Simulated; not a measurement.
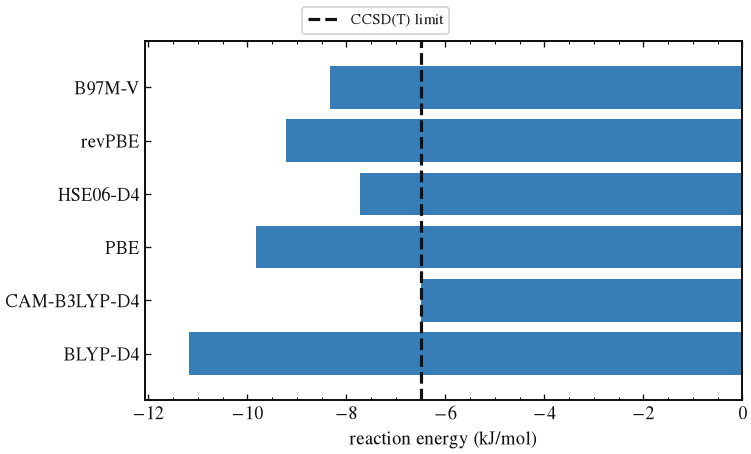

Electronic reaction energy of AlSiNH₆O ([NH2][Al]([OH])[SiH3]) + AlSiH₅O (O[SiH2][AlH2]) → AlSi₂NH₈O ([NH2][Al]([SiH3])[SiH2]O) + AlH₃O ([OH][AlH2]) (SMILES in brackets) at several levels (functionals in def2-TZVPP unless a basis is named), isolated molecules at PBE0-D4 triple-zeta geometries, minima by their frequencies, no zero-point or thermal terms. The line is frozen-core CCSD(T) at the basis limit (MP2 extrapolated from triple and quadruple zeta, plus CCSD(T) less MP2 in a smaller set). No dispersion term is added to revPBE and PBE.

Q: What do zero-point energy and temperature add?

A: Zero-point change 1.9 kJ/mol; at 298.15 K and 1 bar the CCSD(T) limit plus thermal terms gives an enthalpy of reaction of −4.7 and a free energy of −2.9 kJ/mol (harmonic PBE0-D4 modes, ideal gas).

Q: Which level comes closest to the line (CCSD(T) limit), and which misses most?

A: Closest CAM-B3LYP-D4 (−6.5 kJ/mol), against −6.5 kJ/mol; farthest BLYP-D4 (−11.2 kJ/mol).

Known limits of this run: one conformer of each flexible molecule.
